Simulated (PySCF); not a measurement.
# What a change does: NMR shielding calculation on C3H12OSi3

System: C3H12OSi3, SMILES C=C(C)[SiH2][SiH2]O[SiH3].
Method of the first run: GIAO PBE0/MINI NMR shielding, non-relativistic, gas phase (PySCF 2.14.0).

The geometry comes from this level: GFN2-xTB. Text and figures count atoms from 1; the logs count them from 0 in places.

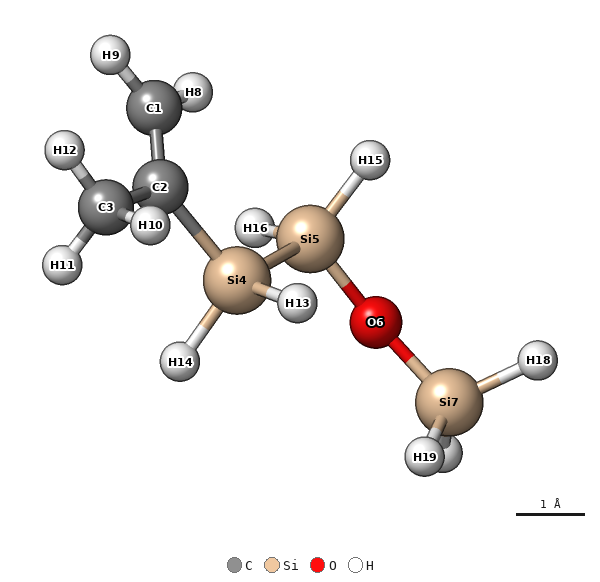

The structure (ball-and-stick view, seen at a tilt; atoms are numbered from 1 in the order of the input). Bond lengths as drawn: C–C 1.33 to 1.50 Å, C–H 1.08 to 1.09 Å, C–Si 1.89 Å, H–Si 1.46 to 1.48 Å, O–Si 1.61 to 1.63 Å and Si–Si 2.30 Å.

### Input, the first run
```
{"job": {"kind": "nmr", "xc": "PBE0", "basis": "MINI", "pop": true, "scf": {"aux": "def2-universal-jkfit"}}, "charge": 0, "multiplicity": 1}
C     -2.411366     1.092870     0.721308
C     -2.052944    -0.061683     0.175927
C     -3.076515    -1.080746    -0.216308
Si    -0.244546    -0.516556    -0.155143
Si     1.166339     1.204348     0.430564
O      2.683670     0.690460     0.145432
Si     3.985241    -0.263535     0.134399
H     -1.687701     1.840203     1.006029
H     -3.445508     1.347092     0.907232
H     -2.884239    -2.019967     0.299376
H     -3.011365    -1.278315    -1.285026
H     -4.086441    -0.749853     0.019898
H      0.000966    -1.787275     0.561881
H     -0.169798    -0.906327    -1.579470
H      1.153698     1.598690     1.846601
H      1.093526     2.429308    -0.374500
H      4.908641     0.370344    -0.801372
H      4.511327    -0.309647     1.497285
H      3.557211    -1.590159    -0.311248
```

The first line tells a small driver script what to run in PySCF; the rest is the geometry in Å.

Launched with:
```bash
OMP_NUM_THREADS=1 python <driver script> task.json out
```

Hardware: 1 CPU thread, shared host.

### Output (the first run)
```
final grid: 145080 points
cycle   1  E = -1058.1473912034  dE =  4.545e-01  |g| = 6.099e-01  |ddm| = 6.207e+00
cycle   2  E = -1057.7941338749  dE =  3.533e-01  |g| = 1.389e+00  |ddm| = 3.619e+00
cycle   3  E = -1058.2907457837  dE = -4.966e-01  |g| = 7.638e-02  |ddm| = 2.438e+00
cycle   4  E = -1058.2925120758  dE = -1.766e-03  |g| = 3.734e-02  |ddm| = 1.959e-01
cycle   5  E = -1058.2929336114  dE = -4.215e-04  |g| = 1.319e-02  |ddm| = 7.670e-02
cycle   6  E = -1058.2929899993  dE = -5.639e-05  |g| = 1.789e-03  |ddm| = 2.198e-02
cycle   7  E = -1058.2929911618  dE = -1.163e-06  |g| = 3.880e-04  |ddm| = 3.843e-03
cycle   8  E = -1058.2929912144  dE = -5.263e-08  |g| = 6.934e-05  |ddm| = 7.634e-04
cycle   9  E = -1058.2929912160  dE = -1.579e-09  |g| = 1.507e-05  |ddm| = 1.190e-04
cycle  10  E = -1058.2929912161  dE = -7.321e-11  |g| = 9.768e-07  |ddm| = 2.698e-05
converged SCF energy = -1058.2929912161

GIAO shielding tensors (ppm)
atom      isotropic    diamagn.    paramagn.     s11        s22        s33       span
  0 C      103.554     249.252    -145.698     27.244    107.933    175.484    148.239
  1 C      113.885     239.913    -126.028     34.535     91.890    215.232    180.697
  2 C      188.430     240.026     -51.596    176.259    177.807    211.224     34.965
  3 Si     734.618     875.757    -141.139    677.414    711.378    815.061    137.647
  4 Si     694.911     873.884    -178.972    622.943    630.955    830.836    207.893
  5 O      607.188     386.133     221.055     95.140    853.053    873.370    778.230
  6 Si     677.369     874.990    -197.621    617.778    620.084    794.245    176.468
  7 H       25.610      27.589      -1.979     22.177     24.561     30.092      7.914
  8 H       24.577      31.188      -6.611     21.589     22.699     29.443      7.854
  9 H       29.073      25.983       3.090     23.540     28.059     35.619     12.079
 10 H       29.049      25.767       3.282     23.497     27.922     35.728     12.230
 11 H       28.787      31.567      -2.780     23.263     26.765     36.332     13.069
 12 H       28.036      27.630       0.407     22.312     28.103     33.694     11.381
 13 H       27.997      27.542       0.456     22.205     27.839     33.948     11.743
 14 H       26.906      28.463      -1.556     21.233     26.281     33.204     11.971
 15 H       26.673      28.451      -1.778     21.088     25.906     33.025     11.937
 16 H       27.347      29.709      -2.362     22.273     25.113     34.654     12.382
 17 H       27.570      29.466      -1.896     22.766     25.338     34.608     11.842
 18 H       27.688      28.317      -0.629     22.396     27.295     33.374     10.978
```

The input of the second run differs as follows (lines with − go, lines with + come):
```diff
-"basis": "MINI"
-"pop": true
-"scf": {"aux": "def2-universal-jkfit"}
+"basis": "6-311G**"
+"pop": false
+"scf": {"conv": 1e-08
+"level_shift": 0.2}
```

How does the second run compare with the first run?

The total energy of the second run is 4048.1 kcal/mol lower, which measures the change of settings and not a stability. The HOMO goes from −9.09 to −7.58 eV. The LUMO goes from −1.51 to −0.64 eV. The dipole moment goes from 0.60 to 0.86 D. Of all shieldings, the largest change is that of Si5, by −315.1 ppm. The number of SCF iterations is the same. The basis functions go from 59 to 222.

### Output (the second run)
```
final grid: 145080 points
cycle   1  E = -1064.6136234096  dE =  5.016e-01  |g| = 8.248e-01  |ddm| = 3.262e+00
cycle   2  E = -1064.6022974118  dE =  1.133e-02  |g| = 9.201e-01  |ddm| = 1.156e+00
cycle   3  E = -1064.7394878591  dE = -1.372e-01  |g| = 1.368e-01  |ddm| = 4.401e-01
cycle   4  E = -1064.7438020167  dE = -4.314e-03  |g| = 2.631e-02  |ddm| = 1.344e-01
cycle   5  E = -1064.7439940244  dE = -1.920e-04  |g| = 8.769e-03  |ddm| = 3.797e-02
cycle   6  E = -1064.7440120978  dE = -1.807e-05  |g| = 3.162e-03  |ddm| = 1.105e-02
cycle   7  E = -1064.7440144818  dE = -2.384e-06  |g| = 1.022e-03  |ddm| = 3.724e-03
cycle   8  E = -1064.7440148180  dE = -3.362e-07  |g| = 2.580e-04  |ddm| = 1.403e-03
cycle   9  E = -1064.7440148543  dE = -3.624e-08  |g| = 8.776e-05  |ddm| = 6.011e-04
cycle  10  E = -1064.7440148601  dE = -5.801e-09  |g| = 3.112e-05  |ddm| = 2.528e-04
level shift removed, Fock matrix diagonalised once more
converged SCF energy = -1064.7440148601

GIAO shielding tensors (ppm)
atom      isotropic    diamagn.    paramagn.     s11        s22        s33       span
  0 C       56.650     252.826    -196.177    -53.162     81.665    141.446    194.608
  1 C       40.192     261.391    -221.199    -70.319     14.798    176.097    246.416
  2 C      160.674     243.528     -82.855    143.632    148.079    190.311     46.679
  3 Si     427.543     884.370    -456.827    388.022    407.504    487.101     99.079
  4 Si     379.800     880.643    -500.842    318.182    356.878    464.342    146.160
  5 O      350.113     400.387     -50.274    238.831    398.874    412.634    173.803
  6 Si     394.403     879.922    -485.519    355.653    360.928    466.629    110.976
  7 H       26.890      33.677      -6.788     24.599     24.829     31.242      6.643
  8 H       26.085      31.152      -5.067     23.157     25.489     29.610      6.454
  9 H       29.997      28.760       1.238     26.200     29.237     34.555      8.355
 10 H       29.993      28.769       1.225     26.221     29.117     34.642      8.421
 11 H       30.044      28.925       1.120     26.553     28.498     35.082      8.530
 12 H       27.433      32.419      -4.986     24.172     26.928     31.198      7.025
 13 H       27.497      32.329      -4.832     24.237     26.910     31.345      7.108
 14 H       26.055      30.879      -4.824     22.327     25.812     30.025      7.698
 15 H       26.053      30.695      -4.642     22.289     25.677     30.193      7.904
 16 H       26.658      28.440      -1.782     23.115     24.873     31.985      8.870
 17 H       26.682      28.813      -2.131     23.383     24.935     31.728      8.344
 18 H       26.739      30.278      -3.539     22.942     26.130     31.146      8.204
```

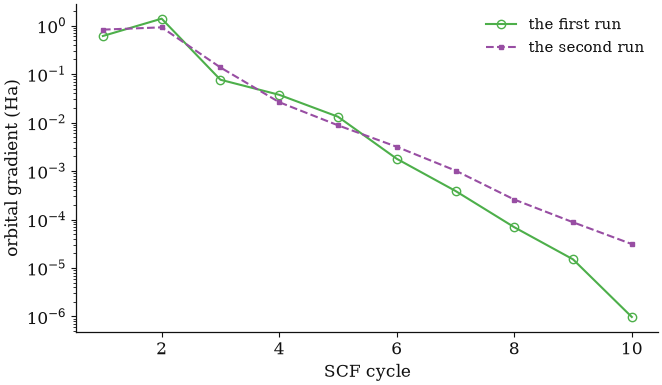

Convergence of the two runs: orbital gradient against the SCF cycle. The first run takes 10 cycles in all, and the second run takes 10.

### The two runs side by side

| quantity | the first run | the second run |
| --- | --- | --- |
| outcome | converged | converged |
| total energy (hartree) | −1058.292991 | −1064.744015 |
| HOMO (eV) | −9.09 | −7.58 |
| LUMO (eV) | −1.51 | −0.64 |
| dipole moment (D) | 0.60 | 0.86 |
| shielding of C1 (ppm) | 103.6 | 56.6 |
| shielding of C2 (ppm) | 113.9 | 40.2 |
| shielding of C3 (ppm) | 188.4 | 160.7 |
| shielding of Si4 (ppm) | 734.6 | 427.5 |
| shielding of Si5 (ppm) | 694.9 | 379.8 |
| shielding of O6 (ppm) | 607.2 | 350.1 |
| shielding of Si7 (ppm) | 677.4 | 394.4 |
| SCF iterations | 10 | 10 |
| basis functions | 59 | 222 |
| wall time (shared host) | 22 s | 1.7 min |

Hardware for the timed runs behind this: one thread of Intel Xeon at 2.5 GHz. The machines were shared with other jobs.
